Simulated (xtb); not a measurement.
# GFN2-xTB run of SnH3I (SMILES [SnH3][I])

Aim: the electronic atomisation energy of SnH3I at GFN2-xTB, from 4 runs. 

Program for the calculation: xtb 6.7.1 later snapshot.

7 further runs of the same task are left out: 7 set aside as unsound or not needed.

**1. The molecule**

The species is SnH3I (5 atoms), meant as a singlet with charge 0. SMILES: `[SnH3][I]`. The shape comes from GFN2-xTB, which is rough for such elements, and wasn't checked as a minimum.

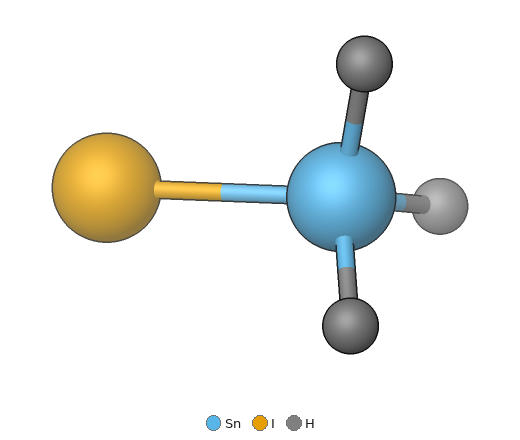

Viewed from a chosen angle; tin blue, iodine amber, hydrogen grey.

**2. Energy and gradient at GFN2-xTB**

Input file input.xyz:

```xyz
5

Sn    -0.186760     0.097740    -0.101490
I      1.931870    -1.007920     1.050250
H     -1.396810     0.162050     1.046980
H     -0.612690    -0.875680    -1.389590
H      0.264390     1.623800    -0.606150
```

Command:

```console
$ xtb input.xyz --gfn 2 --grad > input.out 2> xtb.err
```

Standard output:

```text
* xtb version 6.7.1
[...]
          :  # basis functions                  23          :
[...]
          :  # electrons                        14          :
[...]
          :  Hamiltonian                  GFN2-xTB          :
[...]
          :  net charge                          0          :
          :  unpaired electrons                  0          :
[...]
   *** convergence criteria satisfied after 13 iterations ***
[...]
         ::                     SUMMARY                     ::
         :::::::::::::::::::::::::::::::::::::::::::::::::::::
         :: total energy              -7.470637311842 Eh    ::
         :: gradient norm              0.000110440442 Eh/a0 ::
         :: HOMO-LUMO gap              4.668373724655 eV    ::
         ::.................................................::
         :: SCC energy                -7.487760309753 Eh    ::
         :: -> isotropic ES            0.002486403753 Eh    ::
         :: -> anisotropic ES          0.000225885179 Eh    ::
         :: -> anisotropic XC         -0.003894905645 Eh    ::
         :: -> dispersion             -0.002652205833 Eh    ::
         :: repulsion energy           0.017122997911 Eh    ::
         :: add. restraining           0.000000000000 Eh    ::
         :: total charge              -0.000000000000 e     ::
         :::::::::::::::::::::::::::::::::::::::::::::::::::::
[...]
         7        2.0000           -0.4189697             -11.4007 (HOMO)
         8                         -0.2474102              -6.7324 (LUMO)
[...]
     #   Z          covCN         q      C6AA      α(0)
     1  50          3.673     0.135   328.264    33.056
     2  53          0.875    -0.142   382.323    33.754
     3   1          0.933     0.002     3.018     2.716
     4   1          0.933     0.002     3.020     2.717
     5   1          0.933     0.002     3.017     2.716
[...]
molecular dipole:
                 x           y           z       tot (Debye)
 q only:       -0.574       0.300      -0.312
   full:       -1.498       0.783      -0.814       4.770
molecular quadrupole (traceless):
[...]
          | TOTAL ENERGY               -7.470637311842 Eh   |
          | GRADIENT NORM               0.000110440442 Eh/α |
          | HOMO-LUMO GAP               4.668373724655 eV   |
           -------------------------------------------------
[...]
```

Standard error:

```text
normal termination of xtb
```

Wall time 0.022 s (1 thread of Arm Neoverse V1, shared host).

**3. The H atom: a single-point energy at GFN2-xTB**

Input file coord:

```
$coord
      0.000000000000      0.000000000000      0.000000000000  h
$end
```

Run the same way, it converges to -0.39348 Eh (log not shown).

**4. The I atom: a single-point energy at GFN2-xTB**

Input file geom.xyz:

```xyz
1

I      0.00000     0.00000     0.00000
```

Run the same way, it converges to -3.77963 Eh (log not shown).

**5. The Sn atom: a single-point energy at GFN2-xTB**

Input file xcontrol:

```
$chrg 0
$spin 2
$end
```

Input file struc.tmol:

```
$coord
      0.000000000000      0.000000000000      0.000000000000  sn
$end
```

Command:

```console
$ xtb struc.tmol --gfn 2 --input xcontrol > struc.out 2> xtb.err
```

Standard output:

```text
* xtb version 6.7.1
[...]
          :  # basis functions                  10          :
[...]
          :  # electrons                         4          :
[...]
          :  Hamiltonian                  GFN2-xTB          :
[...]
          :  net charge                          0          :
          :  unpaired electrons                  2          :
[...]
   *** convergence criteria satisfied after 3 iterations ***
[...]
         ::                     SUMMARY                     ::
         :::::::::::::::::::::::::::::::::::::::::::::::::::::
         :: total energy              -2.011082469458 Eh    ::
         :: gradient norm              0.000000000000 Eh/a0 ::
         :: HOMO-LUMO gap              0.000000000000 eV    ::
         ::.................................................::
         :: SCC energy                -2.011082469458 Eh    ::
         :: -> isotropic ES            0.000000000000 Eh    ::
         :: -> anisotropic ES          0.000000000000 Eh    ::
         :: -> anisotropic XC          0.000000000000 Eh    ::
         :: -> dispersion              0.000000000000 Eh    ::
         :: repulsion energy           0.000000000000 Eh    ::
         :: add. restraining           0.000000000000 Eh    ::
         :: total charge               0.000000000000 e     ::
         :::::::::::::::::::::::::::::::::::::::::::::::::::::
[...]
         3        0.6667           -0.2707344              -7.3671 (HOMO)
         4        0.6667           -0.2707344              -7.3671 (LUMO)
[...]
     #   Z          covCN         q      C6AA      α(0)
     1  50          0.000     0.000   636.396    57.286
 Mol. C6AA /au·bohr⁶  :        636.396064
 Mol. C8AA /au·bohr⁸  :      79874.770131
 Mol. α(0) /au        :         57.286226
[...]
molecular dipole:
                 x           y           z       tot (Debye)
 q only:        0.000       0.000       0.000
   full:        0.000       0.000       0.000       0.000
molecular quadrupole (traceless):
[...]
          | TOTAL ENERGY               -2.011082469458 Eh   |
          | GRADIENT NORM               0.000000000000 Eh/α |
          | HOMO-LUMO GAP               0.000000000000 eV   |
           -------------------------------------------------
[...]
```

Standard error:

```text
normal termination of xtb
```

Wall time 0.018 s (1 thread of Arm Neoverse V1, shared host).

**6. What came out**

At GFN2-xTB:

```
                                quantity         value
                  molecule: total energy   -7.47064 Eh
                 molecule: dipole moment        4.77 D
                   molecule: HOMO energy     -11.40 eV
                   molecule: LUMO energy      -6.73 eV
                 molecule: HOMO–LUMO gap       4.67 eV
             molecule: dispersion energy  -6.96 kJ/mol
      molecule: largest force on an atom    0.005 eV/Å
molecule: mean polarisability (D4 model)    75.0 bohr³
                    H atom: total energy   -0.39348 Eh
                   H atom: dipole moment        0.00 D
     H atom: HOMO energy (partly filled)     -10.71 eV
  H atom: mean polarisability (D4 model)     5.0 bohr³
                    I atom: total energy   -3.77963 Eh
                   I atom: dipole moment        0.00 D
     I atom: HOMO energy (partly filled)     -12.18 eV
                     I atom: LUMO energy      -0.27 eV
  I atom: mean polarisability (D4 model)    32.5 bohr³
                   Sn atom: total energy   -2.01108 Eh
                  Sn atom: dipole moment        0.00 D
    Sn atom: HOMO energy (partly filled)      -7.37 eV
                    Sn atom: LUMO energy      -7.37 eV
 Sn atom: mean polarisability (D4 model)    57.3 bohr³
           electronic atomisation energy     13.591 eV
```

In words: The method runs without spin polarisation, so open shells lack the exchange term that lowers high spin: such energies come out too high. Taking the molecule apart into free atoms costs 13.59 eV (1311 kJ/mol), before zero-point energy and without spin-orbit coupling. Tight-binding and semi-empirical models aren't fitted to free atoms, so this value can be far from the true one. Mulliken charges (molecule) run from -0.14 on I2 to +0.14 on Sn1.
